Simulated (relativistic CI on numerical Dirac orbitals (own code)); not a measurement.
Os⁵⁺: relativistic CI calculation

Os⁵⁺. Computed at this level: Dirac-Coulomb-Breit CI, KLI orbitals optimised for each configuration, model QED (radiative potential, 1s self-energy scaled to tabulated hydrogen-like ionisation energies), valence Slater integrals scaled by 0.9, Kramers-Heisenberg scattering through one core-hole configuration in a parametric crystal field (relativistic CI on numerical Dirac orbitals, in-house).

**Input file**
```
atom Os  Z=76  charge=5  electrons=71
nucleus A=192  rms_radius_fm=5.4126
hamiltonian dirac-coulomb  breit=on  qed=on  c_scale=1
orbitals kli  potential=per-configuration
slater_scale 0.9
correlation none
mixing on
configurations
  [Xe] 4f14 5d3
  [He] 2s2 2p5 3s2 3p6 3d10 4s2 4p6 4d10 4f14 5s2 5p6 5d4
end
rixs L2,3 T=300 core_hole_width=5
crystal_field Td 10Dq=-10800
```

The run was one of a batch that the task file lists, launched with:
```bash
python <driver script> task.json out
```

The program writes its results to a structured record and prints no log; tables and figures of this report are taken from that record.

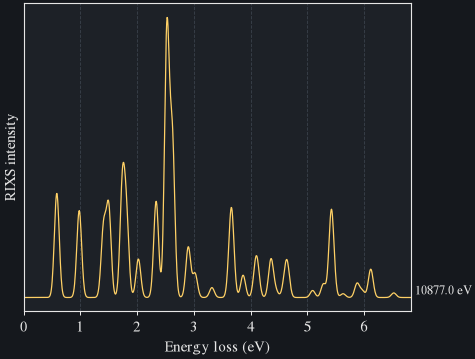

*Resonant inelastic X-ray scattering at the L₂,₃ edge of Os⁵⁺, [Xe] 4f¹⁴ 5d³, in a field of Td symmetry with 10Dq = −10,800 cm⁻¹, for one incident energy; the elastic line is left out and the lowest final levels are broadened by a Gaussian of 0.1 eV. Computed by the Kramers–Heisenberg formula on Dirac–Coulomb–Breit multiplets, Slater integrals scaled by 0.9, 300 K, core-hole width 5 eV, all polarisations summed.*

At 10877.0 eV the curve peaks at 0.58, 0.98, 1.5, 1.8, 2.3, 2.5, 2.9, 3.7, 4.1 and 5.4 eV; among the strongest single levels are 2.52 eV (Γ₆, S = 1.0, 100 %), 2.62 eV (Γ₈, S = 1.1, 58 %) and 1.74 eV (Γ₈, S = 1.2, 42 %). Percentages refer to the strongest inelastic level of all.

**Summary**

| quantity | value |
| --- | --- |
| outcome | converged |
| hardware | 1 CPU thread, shared host |
| CPU time | 2.2 s |

**Notes**

To bear in mind: free-ion energies: absolute edge positions are off by a few eV from solids; atomic spin-orbit and Slater integrals without covalency.
